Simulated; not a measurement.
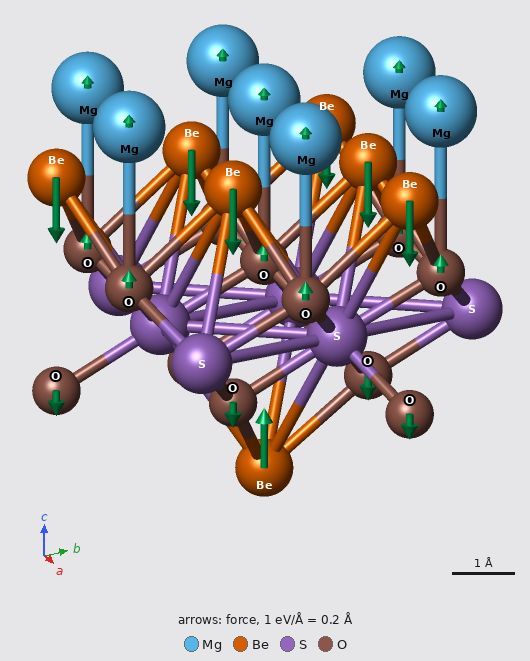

Starting geometry of crystalline MgBe2SO2 (a generated structure, set up in P3m1) (coarse preliminary run) with the computed forces as green arrows. Style: ball-and-stick. Shown: the atoms within 4.2 Å of the atom that moves most (axes of the cell of the calculation), slightly off an axis.

Method: DFT PBE, scalar-relativistic, plane waves, PAW. (plane-wave cutoff 420 eV; k-point mesh 6 × 6 × 2; occupations gaussian; smearing width 0.1 eV; no spin polarisation; cell and atoms relaxed; force threshold 0.04 eV/Å; at most 70 steps)

Question: What follows when this structure is relaxed?

Answer: It isn't relaxed: the largest force vector, on a Be atom, is 5.47 eV/Å. The final displacements follow the starting forces only in part (cosine between the two patterns 0.68). After 21 accepted moves (25 points after the start) the energy has fallen by 16.142 eV per cell of the calculation. The largest force component goes from 5.5 to 0.025 eV/Å. The pressure goes from 38.31 to 0.13 GPa. The line search rejected the trial step at point 18 of the run, counted from 0. At 3 points the geometry stayed and the basis and grid were re-selected for the new cell (energy shift of 0.303 eV per cell of the calculation at most each time). An O atom moves most relative to the cell: 1.73 Å along +c. By element the largest moves are O 1.73 Å, Be 0.99 Å, S 0.37 Å, Mg 0.07 Å. The drawn cell changes as follows: a = b 2.987 → 2.729 Å (−8.7 %), c 8.042 → 12.078 Å (+50.2 %); the volume changes by +25.3 %. Near-neighbour distances that change, for instance: O–S 1.999 → 3.866 Å, Be–Mg 1.946 → 3.582 Å, O–S 1.980 → 3.225 Å, Be–Mg 2.057 → 3.042 Å. Near contacts open: O–S (2.00 → 3.87 Å). The space group stays P3m1 (No. 156). Cost: 38 s on 1 thread of Intel(R) Xeon(R) 6975P-C (Granite Rapids), on a shared host, peak memory 0.36 GiB.

Limits of the set-up: the k-point mesh may be coarse for a cell with partly filled bands.
